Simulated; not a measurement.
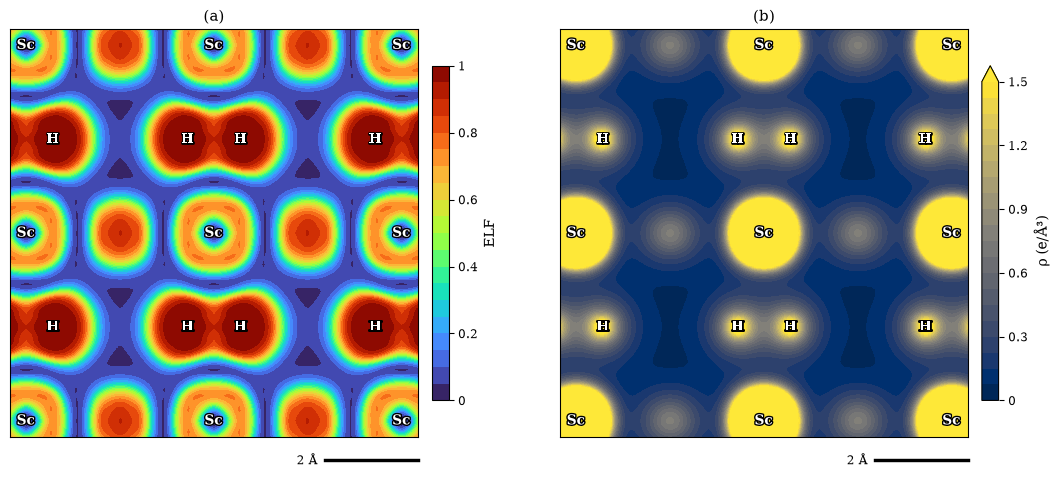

Figure 1: ScTlH₆. (a) ELF; (b) valence charge density (pseudo) on the (001) plane of the conventional cell.

Space group Pm-3 (the run itself found R-3); a cell that goes back to a database of computed crystals (as listed there, or changed since), not necessarily the ambient phase; started from the KCrF6-148 prototype, which need not be the ambient phase.

Computed with DFT, r2SCAN+rVV10, plane waves, PAW.

The density is the valence pseudo-density of a PAW calculation; it isn't the true density close to the nuclei.

**What do the fields say about this system?**

The section cuts through Sc and H sites.
Sc–H (2.09 Å): the density is about 0.3 e/Å³ at the midpoint; the ELF climbs to about 1 towards the hydrogen.
Between the atoms the lowest density in this plane is 0.06 e/Å³.
The features right at Sc lie inside the PAW spheres, where the map follows smoothed inner orbitals and isn't to be read closely.

Timing: the r2SCAN+rVV10 single point behind this (8 atoms in its input) took 4.8 s of wall time on 4 threads of Intel Xeon 6975P-C (Granite Rapids), with a peak memory of 0.74 GiB. The host was shared, and the program was a development build.
